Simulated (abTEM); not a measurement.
# Monolayer WSe₂: contrast against defocus

Monolayer WSe₂, with a = 3.320 Å in the plane. Simulated picture (abTEM, multislice) for a parallel beam of 80 keV electrons through the single layer, with a spherical aberration of −15 µm and a 35 mrad aperture. Underfocus counts as positive. On the right, the intensity at the marked columns in five pictures at separate settings of the focus.

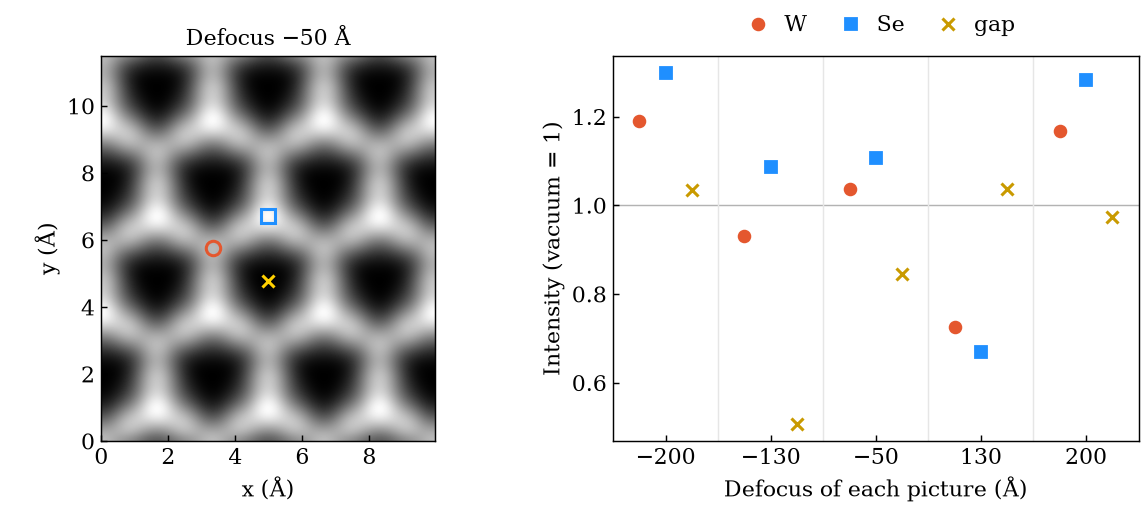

The Se column is dark at a defocus of 130 Å (0.67 of the vacuum level) and bright at −200 Å (1.30). So a spot's brightness alone doesn't tell whether an atom sits there. In the picture shown, the darkest of these places is the gap between the columns (0.85) and the brightest the Se column (1.11).

The run (abTEM, HRTEM image, WSe2) took 7.6 s on 1 thread of Arm Neoverse N1, shared host.
